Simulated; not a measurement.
```yaml
atoms:
  - { symbol: N, position_ang: [-0.4413, 1.9438, -1.1887] }
  - { symbol: Al, position_ang: [0.0490, 0.4873, -0.1478] }
  - { symbol: B, position_ang: [1.3452, -1.0727, 0.4572] }
  - { symbol: C, position_ang: [-0.1141, -1.0565, 0.8569] }
  - { symbol: H, position_ang: [-0.8643, 1.5980, -2.1136] }
  - { symbol: H, position_ang: [-1.2924, 2.4481, -0.7018] }
  - { symbol: H, position_ang: [2.4605, -1.6012, 0.4682] }
  - { symbol: H, position_ang: [-0.7066, -1.8726, 0.3601] }
  - { symbol: H, position_ang: [-0.3475, -0.9205, 1.9922] }
```

Theory: SCF PBE0, Gaussian basis.

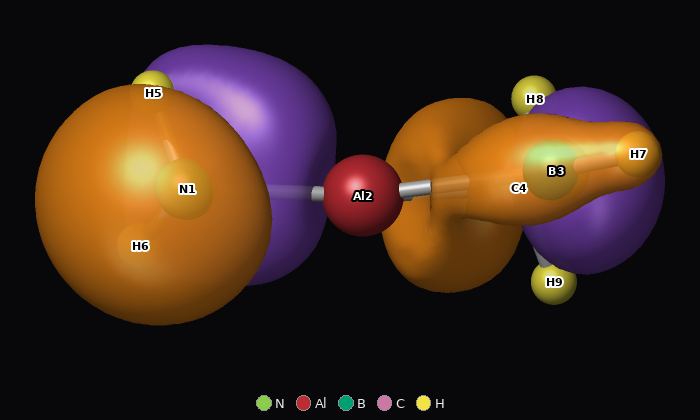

CH₅AlBN. The HOMO−1 at ±0.08 Å⁻³ᐟ² (orange and purple are the two phases), seen from one side.

Describe this orbital and give its energy.

Answer. By Hirshfeld shares it lies mainly on N1 (about 60 %), C4 (about 15 %), Al2 (about 10 %) and B3 (about 5 %). Its energy is −7.63 eV.

Time and hardware: the run behind this (9 atoms in its input) took 3.7 s of wall time on one thread of Arm Neoverse V2. The host was shared, and the program was a development build.
